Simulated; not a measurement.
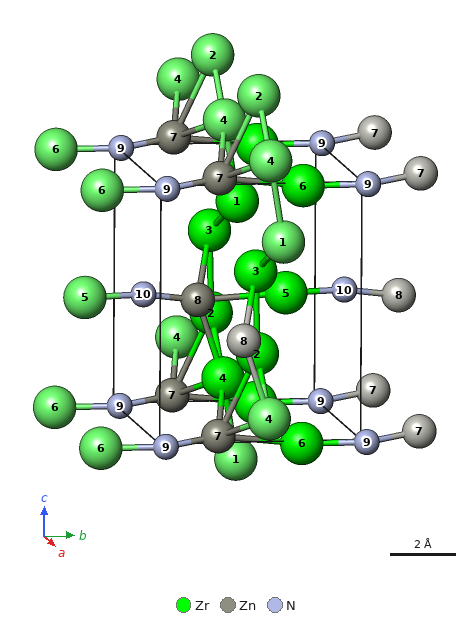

The starting structure (ball-and-stick view of the cell of the calculation, seen slightly off an axis; neighbours outside the cell are drawn fainter; atoms are numbered from 1 in the order of the input). An atom can appear more than once, as a periodic image.

# Geometry relaxation, with input and output: Zr3ZnN (part 1 of 2)

- system: Zr3ZnN (P1, 10 atoms in the cell)
- method: DFT PBE, scalar-relativistic, plane waves, PAW

The structure was made by a generator, so it may or may not be a known phase. The run did not end well. Figures and captions count atoms from 1; the log counts them from 0 in places.

Input file
```yaml
crystal:
  lattice:
    - [-4.8844328918, -0.0458910073, -0.131320863]
    - [-0.1787042507, 0.1421066092, -6.4369979883]
    - [-0.0794855562, -8.3722179839, 0.1808730031]
  atoms:
    - { symbol: Zr, position: [0.4845500648, 0.4988451799, 0.8510728604] }
    - { symbol: Zr, position: [1.0518721112, 0.471892135, 0.3501647462] }
    - { symbol: Zr, position: [0.0066784952, 0.4716753424, 0.6628725038] }
    - { symbol: Zr, position: [0.4992730258, 0.4293425036, 0.1692713314] }
    - { symbol: Zr, position: [0.5157158468, 0.7359476785, 0.4966318794] }
    - { symbol: Zr, position: [0.9613381377, 0.7164226852, -0.0169106462] }
    - { symbol: Zn, position: [-0.012840675, 0.2953002191, 1.02367618] }
    - { symbol: Zn, position: [0.4624601024, 0.3099255131, 0.4682088804] }
    - { symbol: "N", position: [0.0461696614, 0.0204619903, 0.9965846884] }
    - { symbol: "N", position: [0.4847832297, 0.0342049105, 0.4984275761] }
basis:
  ecutwfc: 420
kpoints:
  mp_grid: { grid: [4, 4, 4] }
hamiltonian:
  xc: pbe
scf:
  occupations: { method: gaussian, width: 0.2 }
  lower_state_search: "off"
output:
  forces: true
  stress: true
  eigenvalues: true
relax:
  adjacent_minimum: "off"
  f_tol: 0.025
  max_steps: 60
  cell: { stress_tol: 0.25 }
```

Hardware: 1 thread of Arm Neoverse V1, 24 GiB of memory available, shared host.

Command:
```bash
dft run input.yaml --threads 1 --pin off --max-ram 2560MiB --backend cpu --events-out ev --progress --plain --runs-dir out
```

What the program printed
```
Engine: dft, aarch64-unknown-linux-gnu
Pseudopotentials: kind: paw
Pseudopotential: Zr, paw, valence charge 12, recommended cutoff 420 eV (normal), Zr.paw
Pseudopotential: Zn, paw, valence charge 12, recommended cutoff 420 eV (normal), Zn.paw
Pseudopotential: N, paw, valence charge 5, recommended cutoff 420 eV (normal), N.paw
Functional definition: PBE
  parameter kappa = 0.804
  parameter beta = 0.06672455060314922
  exchange = pbe_x(kappa = kappa, mu = beta*pi^2/3)
  correlation = pbe_c(beta = beta)
Crystal: 10 atoms, lattice volume = 262.883 Å³
Basis set: ecut = 420 eV, 5123 PW (Γ), exchange–correlation on 72×90×120 points (8 copies of the dense FFT grid, shifted against one another)
Bands: 64, of which v1, the nominal top of the filled ones, is band 53 counted from 1 (52 counted from 0)
Symmetry: 1 space group operations
Space group: P1 (ITA 1), of the structure as read, at distance tolerance 6.4e-5 Å
k-points: 36 of 64 (time reversal used)
Non-local potential: Zr, projectors of the file, l = 0: 3, l = 1: 2, l = 2: 2, l = 3: 2
Non-local potential: Zn, projectors of the file, l = 0: 2, l = 1: 2, l = 2: 3, l = 3: 1
Non-local potential: N, projectors of the file, l = 0: 2, l = 1: 2, l = 2: 1
PAW form: soft (Blöchl's): semilocal exchange-correlation on the pseudo side does not see the compensation charge
PAW one-centre angular grid: Zr, 590 points (default); XC on 64 Gauss nodes
PAW one-centre angular grid: Zn, 590 points (default); XC on 64 Gauss nodes
PAW one-centre angular grid: N, 110 points (default); XC on 64 Gauss nodes
Initial density: superposition of atomic densities (neutral atoms: chi_scale 0, normalization atom), corrected by the library's trained network
Initial wavefunctions: pseudopotential atomic-orbital guess
Functional: x = pbe(κ = 0.804, μ = 0.2195149727645171), c = pbe(β = 0.06672455060314922)
SCF iter   1: F=—  HF=-32500.915312 eV  |F-HF|=—  |Δ(HF+E_count)|=         —  Δρ=1.29e-2  dr2=1.33e0  ethr=1.77e-3  ⟨swp⟩=7.5  Hψ=9541  notcnv=0
preconditioner: auto → LDOS  [metal: Δε(μ)=0.007 eV  Ē_g=5.391 eV  σ=0.200 eV  W_gap=0.02  n_scr=54 (ndim 8)  ℏωp=17.4 eV  f_vac=0.137  D(μ)=8.40/eV (n_scr^D=58)  β→1.0]
SCF iter   2: F=—  HF=-32500.793973 eV  |F-HF|=—  |Δ(HF+E_count)|=   1.21e-1  Δρ=5.41e-3  dr2=2.37e-1  ethr=1.25e-3  ⟨swp⟩=2.0  Hψ=3599  notcnv=0  defer=61
SCF iter   3: F=—  HF=-32500.777971 eV  |F-HF|=—  |Δ(HF+E_count)|=   1.60e-2  Δρ=2.25e-3  dr2=3.48e-2  ethr=2.24e-4  ⟨swp⟩=2.1  Hψ=3662  notcnv=0  defer=61
SCF iter   4: F=—  HF=-32500.772844 eV  |F-HF|=—  |Δ(HF+E_count)|=   5.13e-3  Δρ=1.20e-3  dr2=4.07e-3  ethr=3.28e-5  ⟨swp⟩=2.0  Hψ=3351  notcnv=0  defer=61
SCF iter   5: F=—  HF=-32500.772299 eV  |F-HF|=—  |Δ(HF+E_count)|=   5.45e-4  Δρ=4.99e-4  dr2=5.09e-4  ethr=3.84e-6  ⟨swp⟩=2.0  Hψ=3495  notcnv=0
SCF iter   6: F=—  HF=-32500.772272 eV  |F-HF|=—  |Δ(HF+E_count)|=   2.71e-5  Δρ=1.15e-4  dr2=3.23e-5  ethr=4.81e-7  ⟨swp⟩=2.0  Hψ=3113  notcnv=0
SCF iter   7: F=—  HF=-32500.772299 eV  |F-HF|=—  |Δ(HF+E_count)|=   2.63e-5  Δρ=3.86e-5  dr2=4.31e-6  ethr=3.04e-8  ⟨swp⟩=2.0  Hψ=3357  notcnv=0
SCF iter   8: F=—  HF=-32500.772301 eV  |F-HF|=—  |Δ(HF+E_count)|=   2.08e-6  Δρ=1.70e-5  dr2=6.01e-7  ethr=4.07e-9  ⟨swp⟩=2.0  Hψ=3242  notcnv=0
SCF iter   9: F=-32500.772301 eV  HF=-32500.772301 eV  |F-HF|=1.67e-8  |Δ(HF+E_count)|=   7.42e-8  Δρ=5.99e-6  dr2=6.91e-8  ethr=9.43e-11  ⟨swp⟩=12.7  Hψ=9073  notcnv=0
SCF 1 converged in 9 iterations: F = -32500.772301 eV  dr2 = 6.91e-8
  greatest PAW one-centre occupation: 0.996 electrons in one spin orbital (limit 2), on the Zr atom at site 1 (counted from 0), in its partial waves of l = 0
relax step   1: F+E_penalty+E_count = -32500.77230075 eV  Δ(F+E_penalty+E_count) = +0.000e0 eV  max|allowed force component| = 2.624e0 eV/Å  Δτ_max = 0.0000 Å  P = +2.285 GPa  Ω = 262.883 Å³  (9 SCF iters, dr2 threshold 1.00e-7 eV, accepted)
Crystal: 10 atoms, lattice volume = 267.874 Å³
Basis set: ecut = 420 eV, 5235 PW (Γ), exchange–correlation on 72×90×120 points (8 copies of the dense FFT grid, shifted against one another)
Initial density: handed on by an earlier stage of this run
Initial wavefunctions: those handed on with the density
iter 1 solved again at ethr=1.82e-3 eV; its pass at ethr=3.10e-3 eV (dr2=1.93e0 eV) is discarded
SCF iter   1: F=—  HF=-32502.298141 eV  |F-HF|=—  |Δ(HF+E_count)|=         —  Δρ=1.90e-2  dr2=1.93e0  ethr=1.82e-3  ⟨swp⟩=1.0  Hψ=11170  notcnv=0
preconditioner: auto → LDOS  [metal: Δε(μ)=0.007 eV  Ē_g=5.478 eV  σ=0.200 eV  W_gap=0.02  n_scr=54 (ndim 8)  ℏωp=17.3 eV  f_vac=0.142  D(μ)=8.49/eV (n_scr^D=58)  β→1.0]
SCF iter   2: F=—  HF=-32502.094758 eV  |F-HF|=—  |Δ(HF+E_count)|=   2.03e-1  Δρ=1.21e-2  dr2=6.64e-1  ethr=1.82e-3  ⟨swp⟩=2.0  Hψ=4141  notcnv=0
SCF iter   3: F=—  HF=-32501.976544 eV  |F-HF|=—  |Δ(HF+E_count)|=   1.18e-1  Δρ=4.69e-3  dr2=5.70e-2  ethr=6.27e-4  ⟨swp⟩=2.0  Hψ=4121  notcnv=0  defer=68
SCF iter   4: F=—  HF=-32501.963306 eV  |F-HF|=—  |Δ(HF+E_count)|=   1.32e-2  Δρ=1.84e-3  dr2=7.77e-3  ethr=5.38e-5  ⟨swp⟩=2.0  Hψ=3140  notcnv=0  defer=68
SCF iter   5: F=—  HF=-32501.961470 eV  |F-HF|=—  |Δ(HF+E_count)|=   1.84e-3  Δρ=3.91e-4  dr2=5.10e-4  ethr=7.33e-6  ⟨swp⟩=2.2  Hψ=3665  notcnv=0  defer=12
SCF iter   6: F=—  HF=-32501.961670 eV  |F-HF|=—  |Δ(HF+E_count)|=   2.00e-4  Δρ=1.35e-4  dr2=6.76e-5  ethr=4.81e-7  ⟨swp⟩=2.0  Hψ=2859  notcnv=0  defer=12
SCF iter   7: F=—  HF=-32501.961693 eV  |F-HF|=—  |Δ(HF+E_count)|=   2.25e-5  Δρ=4.84e-5  dr2=6.54e-6  ethr=6.37e-8  ⟨swp⟩=2.0  Hψ=3317  notcnv=0  defer=12
SCF iter   8: F=—  HF=-32501.961696 eV  |F-HF|=—  |Δ(HF+E_count)|=   3.28e-6  Δρ=3.00e-5  dr2=1.54e-6  ethr=9.43e-10  ⟨swp⟩=11.0  Hψ=10741  notcnv=0
SCF iter   9: F=-32501.961696 eV  HF=-32501.961696 eV  |F-HF|=1.69e-8  |Δ(HF+E_count)|=   1.43e-8  Δρ=9.70e-6  dr2=1.97e-7  ethr=9.43e-10  ⟨swp⟩=5.4  Hψ=8031  notcnv=0
SCF 2 converged in 9 iterations: F = -32501.961696 eV  dr2 = 1.97e-7
relax step   2: F+E_penalty+E_count = -32501.96169595 eV  Δ(F+E_penalty+E_count) = -1.189e0 eV  max|allowed force component| = 1.139e0 eV/Å  Δτ_max = 0.1949 Å  P = -0.292 GPa  Ω = 267.874 Å³  energy of the carried Pulay correction = -2.973e-3 eV  (9 SCF iters, dr2 threshold 1.00e-6 eV, accepted)
Crystal: 10 atoms, lattice volume = 263.393 Å³
Basis set: ecut = 420 eV, 5115 PW (Γ), exchange–correlation on 72×90×120 points (8 copies of the dense FFT grid, shifted against one another)
iter 1 solved again at ethr=5.17e-4 eV; its pass at ethr=3.10e-3 eV (dr2=5.48e-1 eV) is discarded
SCF iter   1: F=—  HF=-32502.318609 eV  |F-HF|=—  |Δ(HF+E_count)|=         —  Δρ=1.27e-2  dr2=5.53e-1  ethr=5.17e-4  ⟨swp⟩=1.0  Hψ=10946  notcnv=0
preconditioner: auto → LDOS  [metal: Δε(μ)=0.028 eV  Ē_g=5.311 eV  σ=0.200 eV  W_gap=0.08  n_scr=54 (ndim 8)  ℏωp=17.4 eV  f_vac=0.141  D(μ)=7.84/eV (n_scr^D=54)  β→1.0]
SCF iter   2: F=—  HF=-32502.274918 eV  |F-HF|=—  |Δ(HF+E_count)|=   4.37e-2  Δρ=6.27e-3  dr2=2.84e-1  ethr=5.17e-4  ⟨swp⟩=2.0  Hψ=4242  notcnv=0
SCF iter   3: F=—  HF=-32502.227208 eV  |F-HF|=—  |Δ(HF+E_count)|=   4.77e-2  Δρ=1.25e-3  dr2=8.68e-3  ethr=2.68e-4  ⟨swp⟩=2.1  Hψ=3590  notcnv=0
SCF iter   4: F=—  HF=-32502.227018 eV  |F-HF|=—  |Δ(HF+E_count)|=   1.91e-4  Δρ=3.78e-4  dr2=4.04e-4  ethr=8.18e-6  ⟨swp⟩=2.1  Hψ=3845  notcnv=0
SCF iter   5: F=—  HF=-32502.227012 eV  |F-HF|=—  |Δ(HF+E_count)|=   5.41e-6  Δρ=2.47e-4  dr2=1.13e-4  ethr=3.81e-7  ⟨swp⟩=2.0  Hψ=3774  notcnv=0
SCF iter   6: F=—  HF=-32502.226999 eV  |F-HF|=—  |Δ(HF+E_count)|=   1.33e-5  Δρ=1.19e-4  dr2=2.51e-5  ethr=1.06e-7  ⟨swp⟩=2.4  Hψ=3416  notcnv=0
SCF iter   7: F=—  HF=-32502.226995 eV  |F-HF|=—  |Δ(HF+E_count)|=   3.47e-6  Δρ=2.72e-5  dr2=1.81e-6  ethr=2.37e-8  ⟨swp⟩=2.2  Hψ=3117  notcnv=0
SCF iter   8: F=-32502.226996 eV  HF=-32502.226996 eV  |F-HF|=1.42e-8  |Δ(HF+E_count)|=   1.02e-6  Δρ=7.92e-6  dr2=1.84e-7  ethr=9.43e-10  ⟨swp⟩=9.1  Hψ=10052  notcnv=0
SCF 3 converged in 8 iterations: F = -32502.226996 eV  dr2 = 1.84e-7
  greatest PAW one-centre occupation: 0.996 electrons in one spin orbital (limit 2), on the Zr atom at site 2 (counted from 0), in its partial waves of l = 0
relax step   3: F+E_penalty+E_count = -32502.22699632 eV  Δ(F+E_penalty+E_count) = -2.653e-1 eV  max|allowed force component| = 4.341e-1 eV/Å  Δτ_max = 0.1948 Å  P = +0.688 GPa  Ω = 263.393 Å³  energy of the carried Pulay correction = -3.060e-4 eV  (8 SCF iters, dr2 threshold 1.00e-6 eV, accepted)
Crystal: 10 atoms, lattice volume = 261.984 Å³
Basis set: ecut = 420 eV, 5103 PW (Γ), exchange–correlation on 72×90×120 points (8 copies of the dense FFT grid, shifted against one another)
iter 1 solved again at ethr=3.12e-4 eV; its pass at ethr=3.10e-3 eV (dr2=3.31e-1 eV) is discarded
SCF iter   1: F=—  HF=-32502.552148 eV  |F-HF|=—  |Δ(HF+E_count)|=         —  Δρ=1.16e-2  dr2=3.34e-1  ethr=3.12e-4  ⟨swp⟩=1.0  Hψ=12791  notcnv=0
preconditioner: auto → LDOS  [metal: Δε(μ)=0.013 eV  Ē_g=5.346 eV  σ=0.200 eV  W_gap=0.04  n_scr=56 (ndim 8)  ℏωp=17.5 eV  f_vac=0.129  D(μ)=7.98/eV (n_scr^D=56)  β→1.0]
SCF iter   2: F=—  HF=-32502.531666 eV  |F-HF|=—  |Δ(HF+E_count)|=   2.05e-2  Δρ=5.54e-3  dr2=1.46e-1  ethr=3.12e-4  ⟨swp⟩=2.0  Hψ=3845  notcnv=0
SCF iter   3: F=—  HF=-32502.506688 eV  |F-HF|=—  |Δ(HF+E_count)|=   2.50e-2  Δρ=2.38e-3  dr2=1.30e-2  ethr=1.38e-4  ⟨swp⟩=2.0  Hψ=3585  notcnv=0
SCF iter   4: F=—  HF=-32502.503594 eV  |F-HF|=—  |Δ(HF+E_count)|=   3.09e-3  Δρ=9.79e-4  dr2=1.91e-3  ethr=1.22e-5  ⟨swp⟩=3.0  Hψ=3540  notcnv=0
SCF iter   5: F=—  HF=-32502.503268 eV  |F-HF|=—  |Δ(HF+E_count)|=   3.26e-4  Δρ=1.93e-4  dr2=8.90e-5  ethr=1.80e-6  ⟨swp⟩=2.6  Hψ=3932  notcnv=0
SCF iter   6: F=—  HF=-32502.503333 eV  |F-HF|=—  |Δ(HF+E_count)|=   6.50e-5  Δρ=7.60e-5  dr2=1.40e-5  ethr=8.40e-8  ⟨swp⟩=2.0  Hψ=4070  notcnv=0
SCF iter   7: F=—  HF=-32502.503343 eV  |F-HF|=—  |Δ(HF+E_count)|=   9.33e-6  Δρ=1.95e-5  dr2=1.35e-6  ethr=1.32e-8  ⟨swp⟩=2.0  Hψ=3713  notcnv=0
SCF iter   8: F=-32502.503343 eV  HF=-32502.503343 eV  |F-HF|=1.45e-8  |Δ(HF+E_count)|=   5.72e-7  Δρ=5.76e-6  dr2=1.00e-7  ethr=9.43e-10  ⟨swp⟩=10.4  Hψ=11322  notcnv=0
SCF 4 converged in 8 iterations: F = -32502.503343 eV  dr2 = 1.00e-7
relax step   4: F+E_penalty+E_count = -32502.50334332 eV  Δ(F+E_penalty+E_count) = -2.763e-1 eV  max|allowed force component| = 6.357e-1 eV/Å  Δτ_max = 0.2000 Å  P = -0.381 GPa  Ω = 261.984 Å³  energy of the carried Pulay correction = +5.414e-4 eV  (8 SCF iters, dr2 threshold 1.00e-6 eV, accepted)
Crystal: 10 atoms, lattice volume = 254.759 Å³
Basis set: ecut = 420 eV, 4949 PW (Γ), exchange–correlation on 72×90×120 points (8 copies of the dense FFT grid, shifted against one another)
iter 1 solved again at ethr=3.08e-4 eV; its pass at ethr=3.10e-3 eV (dr2=3.26e-1 eV) is discarded
SCF iter   1: F=—  HF=-32503.181115 eV  |F-HF|=—  |Δ(HF+E_count)|=         —  Δρ=1.28e-2  dr2=3.28e-1  ethr=3.08e-4  ⟨swp⟩=1.9  Hψ=14486  notcnv=0
preconditioner: auto → LDOS  [metal: Δε(μ)=0.026 eV  Ē_g=5.412 eV  σ=0.200 eV  W_gap=0.07  n_scr=56 (ndim 8)  ℏωp=17.7 eV  f_vac=0.103  D(μ)=7.33/eV (n_scr^D=46)  β→1.0]
SCF iter   2: F=—  HF=-32503.160990 eV  |F-HF|=—  |Δ(HF+E_count)|=   2.01e-2  Δρ=5.82e-3  dr2=1.15e-1  ethr=3.08e-4  ⟨swp⟩=2.1  Hψ=4167  notcnv=0
SCF iter   3: F=—  HF=-32503.137037 eV  |F-HF|=—  |Δ(HF+E_count)|=   2.40e-2  Δρ=2.42e-3  dr2=1.12e-2  ethr=1.09e-4  ⟨swp⟩=2.7  Hψ=4552  notcnv=0
SCF iter   4: F=—  HF=-32503.134494 eV  |F-HF|=—  |Δ(HF+E_count)|=   2.54e-3  Δρ=1.06e-3  dr2=1.91e-3  ethr=1.06e-5  ⟨swp⟩=3.0  Hψ=4119  notcnv=0
SCF iter   5: F=—  HF=-32503.133986 eV  |F-HF|=—  |Δ(HF+E_count)|=   5.08e-4  Δρ=2.01e-4  dr2=9.08e-5  ethr=1.80e-6  ⟨swp⟩=3.1  Hψ=4074  notcnv=0
SCF iter   6: F=—  HF=-32503.134024 eV  |F-HF|=—  |Δ(HF+E_count)|=   3.76e-5  Δρ=6.19e-5  dr2=1.03e-5  ethr=8.56e-8  ⟨swp⟩=2.5  Hψ=4653  notcnv=0
SCF iter   7: F=-32503.134033 eV  HF=-32503.134033 eV  |F-HF|=2.02e-7  |Δ(HF+E_count)|=   9.00e-6  Δρ=1.77e-5  dr2=7.85e-7  ethr=9.43e-10  ⟨swp⟩=10.7  Hψ=15355  notcnv=0
SCF 5 converged in 7 iterations: F = -32503.134033 eV  dr2 = 7.85e-7
  greatest PAW one-centre occupation: 0.996 electrons in one spin orbital (limit 2), on the Zr atom at site 3 (counted from 0), in its partial waves of l = 0
relax step   5: F+E_penalty+E_count = -32503.13403291 eV  Δ(F+E_penalty+E_count) = -6.307e-1 eV  max|allowed force component| = 1.559e0 eV/Å  Δτ_max = 0.2000 Å  P = -0.767 GPa  Ω = 254.759 Å³  energy of the carried Pulay correction = +4.961e-3 eV  (7 SCF iters, dr2 threshold 1.00e-6 eV, accepted)
Crystal: 10 atoms, lattice volume = 245.387 Å³
Basis set: ecut = 420 eV, 4789 PW (Γ), exchange–correlation on 72×90×120 points (8 copies of the dense FFT grid, shifted against one another)
iter 1 solved again at ethr=3.76e-4 eV; its pass at ethr=3.10e-3 eV (dr2=3.98e-1 eV) is discarded
SCF iter   1: F=—  HF=-32504.311503 eV  |F-HF|=—  |Δ(HF+E_count)|=         —  Δρ=1.30e-2  dr2=3.99e-1  ethr=3.76e-4  ⟨swp⟩=2.0  Hψ=15047  notcnv=0
preconditioner: auto → LDOS  [metal: Δε(μ)=0.052 eV  Ē_g=5.601 eV  σ=0.200 eV  W_gap=0.14  n_scr=50 (ndim 8)  ℏωp=18.1 eV  f_vac=0.074  D(μ)=6.72/eV (n_scr^D=44)  β→1.0]
SCF iter   2: F=—  HF=-32504.288125 eV  |F-HF|=—  |Δ(HF+E_count)|=   2.34e-2  Δρ=7.74e-3  dr2=2.17e-1  ethr=3.76e-4  ⟨swp⟩=2.3  Hψ=4359  notcnv=0
SCF iter   3: F=—  HF=-32504.249557 eV  |F-HF|=—  |Δ(HF+E_count)|=   3.86e-2  Δρ=2.63e-3  dr2=1.32e-2  ethr=2.05e-4  ⟨swp⟩=2.1  Hψ=3751  notcnv=0  defer=1
SCF iter   4: F=—  HF=-32504.246509 eV  |F-HF|=—  |Δ(HF+E_count)|=   3.05e-3  Δρ=1.08e-3  dr2=1.97e-3  ethr=1.24e-5  ⟨swp⟩=3.4  Hψ=4411  notcnv=0  defer=1
SCF iter   5: F=—  HF=-32504.246095 eV  |F-HF|=—  |Δ(HF+E_count)|=   4.14e-4  Δρ=1.95e-4  dr2=1.12e-4  ethr=1.86e-6  ⟨swp⟩=3.0  Hψ=3814  notcnv=0  defer=1
SCF iter   6: F=—  HF=-32504.246111 eV  |F-HF|=—  |Δ(HF+E_count)|=   1.67e-5  Δρ=9.90e-5  dr2=1.99e-5  ethr=1.06e-7  ⟨swp⟩=2.0  Hψ=4492  notcnv=0  defer=1
SCF iter   7: F=—  HF=-32504.246118 eV  |F-HF|=—  |Δ(HF+E_count)|=   6.80e-6  Δρ=2.42e-5  dr2=1.32e-6  ethr=1.88e-8  ⟨swp⟩=2.0  Hψ=3871  notcnv=0  defer=1
SCF iter   8: F=-32504.246118 eV  HF=-32504.246119 eV  |F-HF|=3.00e-8  |Δ(HF+E_count)|=   4.12e-7  Δρ=8.57e-6  dr2=1.67e-7  ethr=9.43e-10  ⟨swp⟩=13.9  Hψ=14782  notcnv=0
SCF 6 converged in 8 iterations: F = -32504.246118 eV  dr2 = 1.67e-7
relax step   6: F+E_penalty+E_count = -32504.24611848 eV  Δ(F+E_penalty+E_count) = -1.112e0 eV  max|allowed force component| = 1.947e0 eV/Å  Δτ_max = 0.1761 Å  P = -0.736 GPa  Ω = 245.387 Å³  energy of the carried Pulay correction = +1.088e-2 eV  (8 SCF iters, dr2 threshold 1.00e-6 eV, accepted)
```

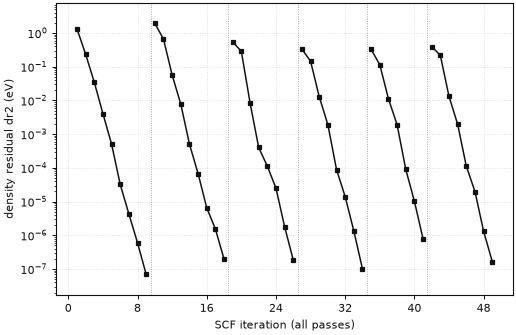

Convergence of the self-consistent field: density residual dr2 against the SCF iteration. The dotted lines part the SCF passes of the relaxation: geometry steps, rejected trials and re-solves on a re-selected basis. The 6 passes take 7 to 9 iterations each, 49 in all.

Time and hardware: the PBE cell relaxation behind this (10 atoms in its input) was stopped at its time limit after 9.2 min of wall time on one thread of Arm Neoverse V1. The machine was shared, and the program was a development build.
